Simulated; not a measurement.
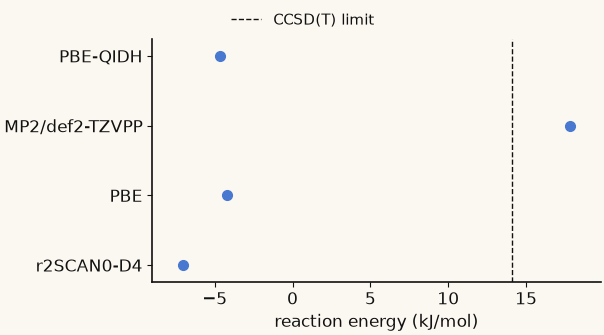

Electronic reaction energy of C₃H₁₀InN (CC[N](C)[InH2]) + H₂ ([H][H]) → InH₃ ([InH3]) + C₃H₉N (CCNC) (SMILES in brackets) at several levels (functionals in def2-TZVPP unless a basis is named), isolated molecules at PBE0-D4 triple-zeta geometries, minima by their frequencies, no zero-point or thermal terms. The line is frozen-core CCSD(T) at the basis limit (MP2 extrapolated from triple and quadruple zeta, plus CCSD(T) less MP2 in a smaller set). PBE-QIDH holds a correlation term that converges slowly with the basis, so part of the distance to the limit is basis error. No dispersion term is added to PBE-QIDH and PBE. The distance of MP2/def2-TZVPP to the limit includes basis error. Core potentials past Kr. The limit lies 8.6 kJ/mol from CCSD(T)/def2-TZVPP, so the line itself is uncertain by a part of that.

What do zero-point energy and temperature add?

Zero-point change 14.8 kJ/mol; at 298.15 K and 1 bar the CCSD(T) limit plus thermal terms gives an enthalpy of reaction of 24.7 and a free energy of 15.7 kJ/mol (harmonic PBE0-D4 modes, ideal gas).

Give the values.

```
         level  kJ/mol  less CCSD(T) limit
      PBE-QIDH    −4.7               −18.8
MP2/def2-TZVPP    17.8                 3.7
           PBE    −4.2               −18.3
    r2SCAN0-D4    −7.0               −21.1
 CCSD(T) limit    14.1                 0.0
```

Note: outer-core shells are correlated without core-valence functions, which makes the correlated values less sure; spin-orbit coupling is left out, and with In it can shift these values; one conformer of each flexible molecule.
